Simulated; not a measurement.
# Calculations on C₃H₉BO

### Relaxation

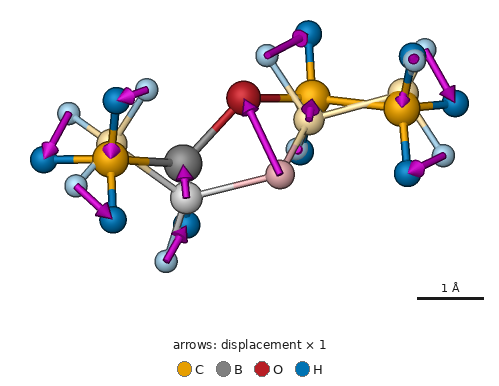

This is a relaxation of C$_{3}$H$_{9}$BO (coarse preliminary run). The starting structure is drawn faded, the final one solid; purple arrows show the displacements, at their true length. The two geometries are superimposed by the best rigid fit.

A ball-and-stick model, seen at a tilt.

Method: RKS PBE-D4/def2-SVP. (force threshold 0.03 eV/Å; at most 250 steps)

> What happened in the run?

The largest move after the best rigid fit is that of the O atom, 1.35 Å. By element the largest moves are O 1.35 Å, H 1.20 Å, B 0.54 Å, C 0.45 Å. Some distances before and after: B–O 1.476 → 1.358 Å, C–H 1.164 → 1.108 Å, C–H 1.070 → 1.113 Å, B–H 1.202 → 1.230 Å. Bond angles that change, for instance: B–O–C 109.5° → 122.7°, H–C–H 112.8° → 105.1°, B–C–H 106.4° → 113.7°. Among other motions, groups turn about B–O by about 85°, C–O by about 65°. The optimiser took 17 steps.

### Relaxation

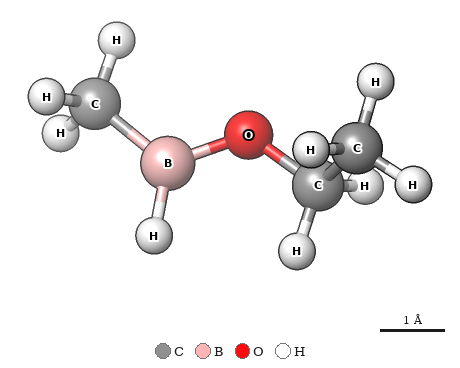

Starting structure of C3H9BO. The picture is a ball-and-stick view, seen at a tilt.

Level of theory: RKS PBE0-D4/def2-TZVP.

The input:
```yaml
crystal:
  periodic: [false, false, false]
  atoms:
    - {symbol: C, position_ang: [-1.748301, -1.139738, 1.485182]}
    - {symbol: B, position_ang: [-0.367662, -0.851988, 0.795058]}
    - {symbol: O, position_ang: [-0.336575, -0.197501, -0.394638]}
    - {symbol: C, position_ang: [0.881470, 0.114569, -1.073418]}
    - {symbol: C, position_ang: [1.104674, 1.618177, -1.106587]}
    - {symbol: H, position_ang: [-1.762084, -0.709548, 2.510936]}
    - {symbol: H, position_ang: [-1.879699, -2.235372, 1.628998]}
    - {symbol: H, position_ang: [-2.617789, -0.748241, 0.920725]}
    - {symbol: H, position_ang: [0.697698, -1.205743, 1.297006]}
    - {symbol: H, position_ang: [1.732954, -0.404892, -0.578788]}
    - {symbol: H, position_ang: [0.792906, -0.286670, -2.106582]}
    - {symbol: H, position_ang: [2.010995, 1.861760, -1.696935]}
    - {symbol: H, position_ang: [0.239316, 2.133400, -1.569344]}
    - {symbol: H, position_ang: [1.239297, 2.022587, -0.082814]}
basis:
  gaussian: {orbitals: def2-TZVP}
hamiltonian: {xc: pbe0, dispersion: d4}
relax: {f_tol: 0.005, max_steps: 200}
```

**Where does the relaxation end?**

H12 moves most after the best rigid fit: 0.040 Å. By element the largest moves are H 0.040 Å, C 0.020 Å, B 0.015 Å, O 0.008 Å. Among the contacts that change: B2–H9 1.230 → 1.208 Å, C1–H8 1.108 → 1.091 Å, C1–H6 1.112 → 1.096 Å, C4–C5 1.520 → 1.509 Å. After 6 geometry steps the energy has fallen by 5.04 kJ/mol. The largest force component goes from 0.54 to 0.00084 eV/Å.

History of the run:

```json
{"step": "0", "E − E(0), kJ/mol": "0.00", "largest force component, eV/Å": "0.5381"}
{"step": "1", "E − E(0), kJ/mol": "-4.62", "largest force component, eV/Å": "0.1564"}
{"step": "2", "E − E(0), kJ/mol": "-5.03", "largest force component, eV/Å": "0.0225"}
{"step": "3", "E − E(0), kJ/mol": "-5.04", "largest force component, eV/Å": "0.0095"}
{"step": "4", "E − E(0), kJ/mol": "-5.04", "largest force component, eV/Å": "0.0086"}
{"step": "5", "E − E(0), kJ/mol": "-5.04", "largest force component, eV/Å": "0.0124"}
{"step": "6", "E − E(0), kJ/mol": "-5.04", "largest force component, eV/Å": "0.0008"}
```

The structure at the end:

```xyz
14

C    -1.7315   -1.1331    1.4775
B    -0.3641   -0.8471    0.7814
O    -0.3382   -0.1897   -0.3944
C     0.8736    0.1142   -1.0657
C     1.0963    1.6066   -1.0965
H    -1.7428   -0.6972    2.4828
H    -1.8611   -2.2109    1.6269
H    -2.5891   -0.7514    0.9207
H     0.6852   -1.1998    1.2659
H     1.7074   -0.3964   -0.5712
H     0.7875   -0.2810   -2.0821
H     1.9995    1.8424   -1.6642
H     0.2510    2.1122   -1.5673
H     1.2134    2.0020   -0.0850
```

### Scan

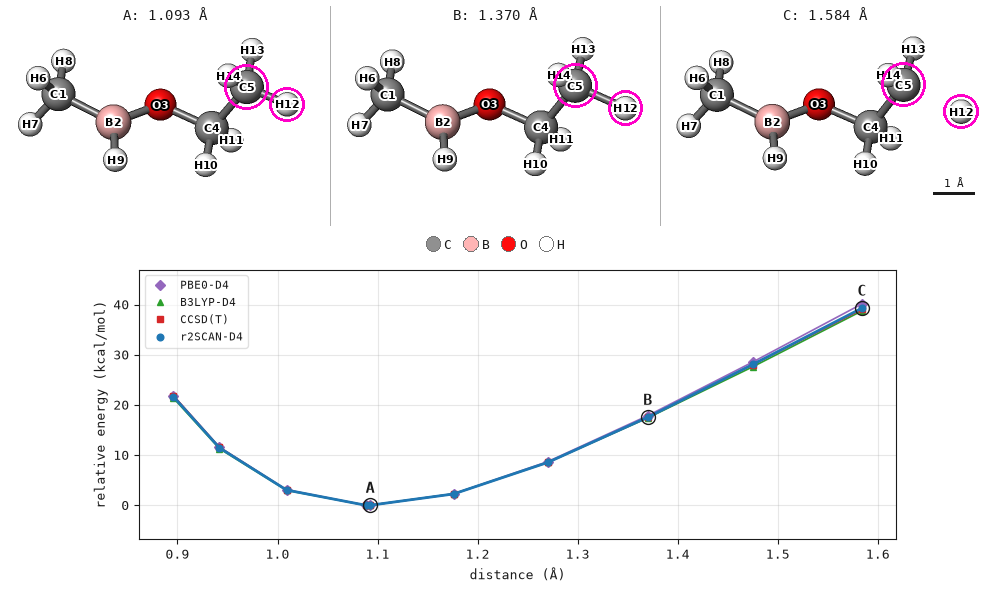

C3H9BO: the C5–H12 distance is varied, with all other coordinates relaxed. The lettered frames are marked on the plot, at the values of r2SCAN-D4. Style: ball-and-stick. Shown face on. The ringed atoms are those of the scanned coordinate.

Levels of theory: r2SCAN-D4, CCSD(T), B3LYP-D4, PBE0-D4 (def2-TZVPP), on geometries relaxed under the constraint at PBE0-D4/def2-TZVP. Coupled cluster with a frozen core. Energies are counted from the PBE0-D4/def2-TZVP minimum geometry at the same level.

### Describe the profile.

With r2SCAN-D4: of the computed points the lowest is at the distance 1.093 Å, 0.0 kcal/mol. The end points stand at 21.6 kcal/mol (0.896 Å) and 39.3 kcal/mol (1.584 Å). The curvature at the lowest point is about 33 eV/Å² (5.3 mdyn/Å). The well is steeper on the short side, as for any bond. At 1.584 Å the levels give B3LYP-D4 38.7 kcal/mol, CCSD(T) 39.0 kcal/mol, r2SCAN-D4 39.3 kcal/mol, PBE0-D4 40.1 kcal/mol. Closest to CCSD(T) there is r2SCAN-D4.

The computed points:

Energies in kcal/mol.

| distance (Å) | r2SCAN-D4 | CCSD(T) | B3LYP-D4 | PBE0-D4 |
| --- | --- | --- | --- | --- |
| 0.896 | 21.6 | 21.8 | 21.4 | 21.8 |
| 0.942 | 11.4 | 11.6 | 11.3 | 11.6 |
| 1.009 | 3.0 | 3.1 | 3.0 | 3.1 |
| 1.088 | 0.0 | 0.0 | 0.0 | 0.0 |
| 1.093 | 0.0 | 0.0 | 0.0 | 0.0 |
| 1.176 | 2.3 | 2.2 | 2.3 | 2.3 |
| 1.270 | 8.5 | 8.5 | 8.5 | 8.7 |
| 1.370 | 17.5 | 17.5 | 17.4 | 17.8 |
| 1.475 | 28.1 | 28.0 | 27.6 | 28.5 |
| 1.584 | 39.3 | 39.0 | 38.7 | 40.1 |

Run times: 42 timed runs behind this (inputs of 14 atoms) took 2.3 s to 3.4 min of wall time each (median 3.8 s), on 8 threads (processor not recorded). The program was a development build.
